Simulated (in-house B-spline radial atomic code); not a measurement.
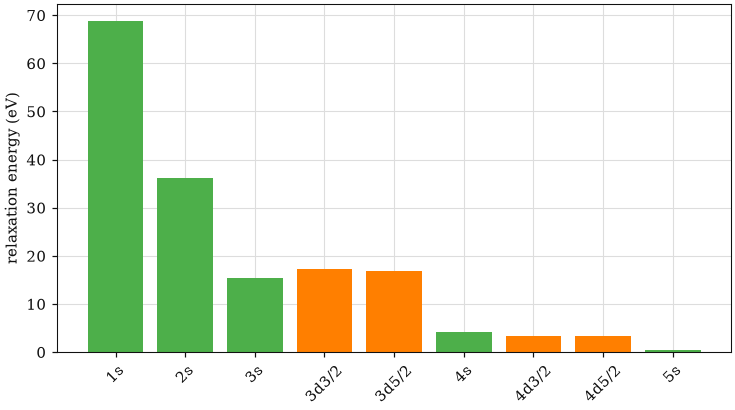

The Pm⁹⁺ ion in the configuration [Kr] 4d10 4f3 5s2 5p1 (open shells shared over both j by 2j + 1). The calculation used an in-house B-spline radial code at this level: Dirac-Hartree-Fock, average of configuration, Fermi nucleus, basis-set limit. One electron is taken from each of the shells shown in turn, and the ion is relaxed; bars are coloured by l. The plot shows the relaxation energy, Koopmans' value −ε less the difference of self-consistent energies.

Which hole relaxes most, and what are the binding energies?

Among the shells shown the largest bar is that of 1s. 1s: −ε = 45.59 keV, relaxed 45.52 keV, relaxation 68.9 eV; 2s: −ε = 7647 eV, relaxed 7611 eV, relaxation 36.1 eV; 3s: −ε = 1829 eV, relaxed 1814 eV, relaxation 15.4 eV; 3d3/2: −ε = 1228 eV, relaxed 1211 eV, relaxation 17.3 eV; 3d5/2: −ε = 1203 eV, relaxed 1186 eV, relaxation 16.9 eV; 4s: −ε = 497.8 eV, relaxed 493.6 eV, relaxation 4.19 eV; 4d3/2: −ε = 283.2 eV, relaxed 279.8 eV, relaxation 3.40 eV; 4d5/2: −ε = 278.5 eV, relaxed 275.2 eV, relaxation 3.28 eV.

Run times: 10 timed runs behind this needed 1.1 to 2.2 s of wall time each (median 2.1 s), on one thread (processor not recorded).
